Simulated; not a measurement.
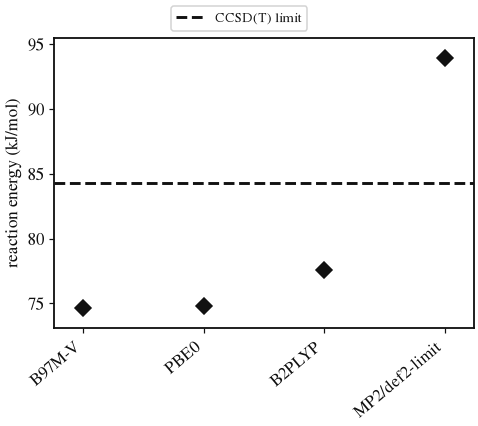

Electronic reaction energy of SnH₃O₃Br ([OH][Sn]([OH])([OH])[Br]) + H₂ ([H][H]) → SnH₄O₃ ([OH][SnH]([OH])[OH]) + HBr (Br) (SMILES in brackets) at several levels (functionals in def2-TZVPP unless a basis is named), isolated molecules at PBE0-D4 triple-zeta geometries, minima by their frequencies, no zero-point or thermal terms. The line is frozen-core CCSD(T) at the basis limit (MP2 extrapolated from triple and quadruple zeta, plus CCSD(T) less MP2 in a smaller set). B2PLYP holds a correlation term that converges slowly with the basis, so part of the distance to the limit is basis error. No dispersion term is added to PBE0 and B2PLYP. Core potentials past Kr. The limit lies 9.6 kJ/mol from CCSD(T)/def2-TZVPP, so the line itself is uncertain by a part of that.

Q: What range do the values span, the line included?

A: From 74.6 kJ/mol (B97M-V) to 93.9 kJ/mol (MP2/def2-limit).

Q: Give the values.

A:
| level | kJ/mol | less CCSD(T) limit |
| --- | --- | --- |
| B97M-V | 74.6 | −9.7 |
| PBE0 | 74.8 | −9.5 |
| B2PLYP | 77.6 | −6.7 |
| MP2/def2-limit | 93.9 | 9.6 |
| CCSD(T) limit | 84.3 | 0.0 |

Note: no scalar relativity up to krypton; outer-core shells are correlated without core-valence functions, which makes the correlated values less sure; spin-orbit coupling is left out, and with Sn it can shift these values.
